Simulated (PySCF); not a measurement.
**What a change does: excited-state calculation on NaHO**

System: NaHO.
Method of the first run: TDDFT PBE0/aug-cc-pVDZ, vertical, gas phase, core orbitals frozen in the response (PySCF 2.14.0).

The geometry comes from this level: PBE0-D3(BJ)/def2-SVP. Text and figures count atoms from 1; the logs count them from 0 in places.

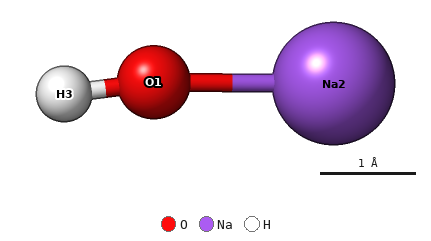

Fig. 1: The structure (ball-and-stick view, seen at a tilt; atoms are numbered from 1 in the order of the input). Sticks mark near contacts.

The input, the first run:
```
{"job": {"kind": "uv", "xc": "PBE0", "basis": "aug-cc-pVDZ"}, "charge": 0, "multiplicity": 1}
O     -0.315277     0.027260    -0.018007
Na     1.594128     0.113785    -0.011013
H     -1.255891    -0.146115     0.003909
```

The first line tells a small driver script what to run in PySCF; the rest is the geometry in Å.

Hardware: 1 CPU thread, shared host.

Output (the first run):
```
coarse grid: 3336 points
cycle   1  E = -237.7704471078  dE =  4.043e-02  |g| = 9.480e-01  |ddm| = 2.945e+00
cycle   2  E = -233.2467532507  dE =  4.524e+00  |g| = 2.707e+00  |ddm| = 4.232e+00
cycle   3  E = -237.9010938137  dE = -4.654e+00  |g| = 4.807e-01  |ddm| = 3.908e+00
cycle   4  E = -237.9593171490  dE = -5.822e-02  |g| = 9.163e-02  |ddm| = 6.961e-01
cycle   5  E = -237.9612544115  dE = -1.937e-03  |g| = 3.234e-02  |ddm| = 1.765e-01
cycle   6  E = -237.9614448571  dE = -1.904e-04  |g| = 8.080e-03  |ddm| = 3.441e-02
cycle   7  E = -237.9614576197  dE = -1.276e-05  |g| = 1.233e-03  |ddm| = 8.220e-03
cycle   8  E = -237.9614579182  dE = -2.986e-07  |g| = 2.130e-05  |ddm| = 1.571e-03
final grid: 27896 points
cycle   9  E = -237.9560078907  dE = -1.082e-05  |g| = 2.376e-03  |ddm| = 2.056e-02
cycle  10  E = -237.9560055440  dE =  2.347e-06  |g| = 4.210e-03  |ddm| = 7.730e-03
cycle  11  E = -237.9560090487  dE = -3.505e-06  |g| = 2.950e-04  |ddm| = 4.576e-03
cycle  12  E = -237.9560090664  dE = -1.770e-08  |g| = 4.389e-05  |ddm| = 3.974e-04
cycle  13  E = -237.9560090669  dE = -5.237e-10  |g| = 3.043e-06  |ddm| = 1.029e-04
converged SCF energy = -237.9560090669

Static polarisability (au): isotropic 20.711, principal 19.435 20.926 21.770

Singlet excitations
state   eV       nm        f      main configurations
  1   2.8801    430.5   0.01452   H->L 0.98
  2   2.8867    429.5   0.01560   H-1->L 0.98
  3   4.5927    270.0   0.00035   H->L+1 0.38, H-1->L+2 0.30, H->L+6 0.09
  4   4.5933    269.9   0.00037   H->L+2 0.35, H-1->L+1 0.34
  5   4.6174    268.5   0.00001   H-1->L+2 0.46, H->L+1 0.35, H-1->L+5 0.10
  6   4.7705    259.9   0.03192   H->L+3 0.44, H->L+4 0.41, H->L+7 0.10
  7   4.7718    259.8   0.03229   H-1->L+4 0.41, H-1->L+3 0.38, H-1->L+7 0.10
  8   4.7931    258.7   0.01466   H->L+2 0.44, H-1->L+1 0.40, H-1->L+3 0.09
  9   4.9366    251.2   0.00370   H->L+4 0.49, H->L+3 0.48
 10   4.9412    250.9   0.00375   H-1->L+4 0.48, H-1->L+3 0.46

Triplet excitations (Tamm-Dancoff, eV): 2.7945 2.7966 4.4296 4.5200
```

The input of the second run differs as follows (lines with − go, lines with + come):
```diff
-"basis": "aug-cc-pVDZ"
+"basis": "def2-TZVPD"
```

Predict how the results change.

The total energy of the second run is 14.1 kcal/mol lower, which measures the change of basis and not a stability. The HOMO goes from −5.22 to −5.30 eV. The LUMO goes from −1.26 to −1.19 eV. The dipole moment goes from 6.68 to 6.52 D. The lowest excitation goes from 2.88 to 3.01 eV. The strongest computed line goes from 4.77 to 4.87 eV. The number of SCF iterations is the same. The basis functions go from 59 to 84.

Output (the second run):
```
coarse grid: 3336 points
cycle   1  E = -237.7733608924  dE =  4.647e-02  |g| = 1.017e+00  |ddm| = 1.107e+00
cycle   2  E = -233.4100090362  dE =  4.363e+00  |g| = 2.865e+00  |ddm| = 3.768e+00
cycle   3  E = -237.9194936936  dE = -4.509e+00  |g| = 4.831e-01  |ddm| = 3.670e+00
cycle   4  E = -237.9758286736  dE = -5.633e-02  |g| = 1.077e-01  |ddm| = 3.689e-01
cycle   5  E = -237.9782667003  dE = -2.438e-03  |g| = 1.786e-02  |ddm| = 1.315e-01
cycle   6  E = -237.9783116715  dE = -4.497e-05  |g| = 6.902e-03  |ddm| = 1.450e-02
cycle   7  E = -237.9783194358  dE = -7.764e-06  |g| = 2.080e-03  |ddm| = 3.800e-03
final grid: 27896 points
cycle   8  E = -237.9784014296  dE = -1.587e-05  |g| = 6.351e-03  |ddm| = 1.055e-02
cycle   9  E = -237.9783834325  dE =  1.800e-05  |g| = 1.178e-02  |ddm| = 9.206e-03
cycle  10  E = -237.9784083126  dE = -2.488e-05  |g| = 5.747e-04  |ddm| = 6.039e-03
cycle  11  E = -237.9784083642  dE = -5.166e-08  |g| = 7.793e-05  |ddm| = 4.195e-04
cycle  12  E = -237.9784083653  dE = -1.042e-09  |g| = 1.576e-05  |ddm| = 6.782e-05
cycle  13  E = -237.9784083653  dE = -4.428e-11  |g| = 1.820e-06  |ddm| = 1.177e-05
converged SCF energy = -237.9784083653

Static polarisability (au): isotropic 21.044, principal 19.979 21.196 21.959

Singlet excitations
state   eV       nm        f      main configurations
  1   3.0097    411.9   0.01444   H->L 0.99
  2   3.0158    411.1   0.01546   H-1->L 0.99
  3   4.6871    264.5   0.00034   H->L+1 0.51, H-1->L+2 0.42
  4   4.6871    264.5   0.00035   H->L+2 0.47, H-1->L+1 0.46
  5   4.7172    262.8   0.00000   H-1->L+2 0.51, H->L+1 0.43
  6   4.8679    254.7   0.03748   H->L+3 0.89
  7   4.8685    254.7   0.03745   H-1->L+3 0.84
  8   4.8948    253.3   0.01560   H-1->L+1 0.47, H->L+2 0.46
  9   5.6665    218.8   0.01524   H->L+4 0.92
 10   5.6697    218.7   0.01514   H-1->L+4 0.92

Triplet excitations (Tamm-Dancoff, eV): 2.9224 2.9243 4.5135 4.6115
```

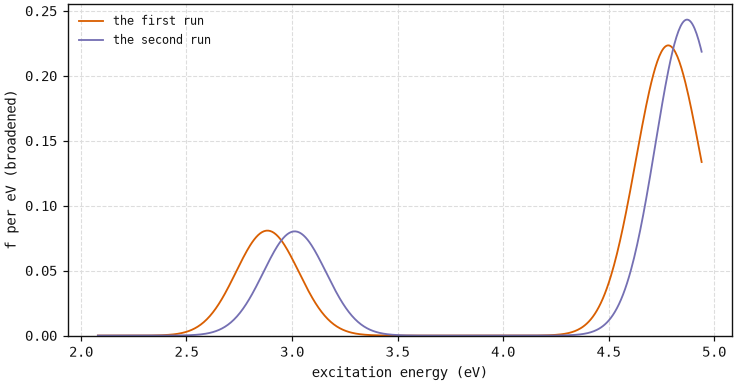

Fig. 2: Absorption of the two runs from their computed states, each broadened by a Gaussian of 0.35 eV full width; the range ends where the shorter list of states ends.

The two runs side by side:

| quantity | the first run | the second run |
| --- | --- | --- |
| outcome | converged | converged |
| total energy (hartree) | −237.956009 | −237.978408 |
| HOMO (eV) | −5.22 | −5.30 |
| LUMO (eV) | −1.26 | −1.19 |
| dipole moment (D) | 6.68 | 6.52 |
| lowest excitation (eV) | 2.88 | 3.01 |
| SCF iterations | 13 | 13 |
| strongest computed line (eV) | 4.77 | 4.87 |
| basis functions | 59 | 84 |
| wall time (shared host) | 1.9 s | 2.7 s |
